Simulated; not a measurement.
# Into the molecule: C₃ alkane, amine ends, between Au electrodes

The density of states of C₃ alkane, amine ends, between Au electrodes, layer by layer along the current (PBE). Dotted lines bound the molecule, the dashed one is the Fermi level; the scale's end colour stands for higher values too. Spin–orbit coupling is left out.

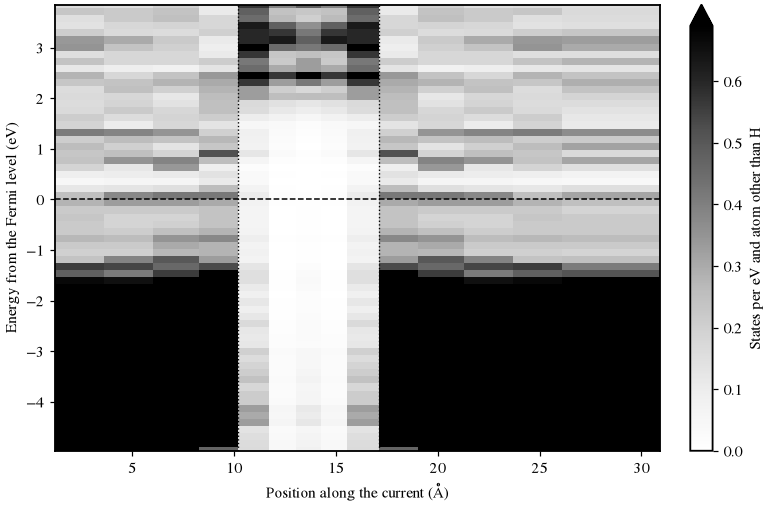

Within 0.15 eV of the Fermi level the electrodes' full layers have 0.26 to 0.38 states per eV and atom. In the molecule's layers it is about 0.089 (N) and about 0.0090 (C), counted for each atom other than hydrogen. How many electrons get through, the map alone doesn't tell. Semilocal functionals put a molecule's levels too close to the Fermi level, which as a rule makes such junctions conduct too well.

Unless a measurement is named, the values are calculated.

The run (SCF, transmission and DOS, PBE, H10Au74C3N2, 89 atoms, k-mesh 4×4×1, cutoff 420 eV) took 4.1 min on 1 × NVIDIA GB200 (shared by up to 2 runs) with 16 threads of Arm Neoverse V2, shared host.
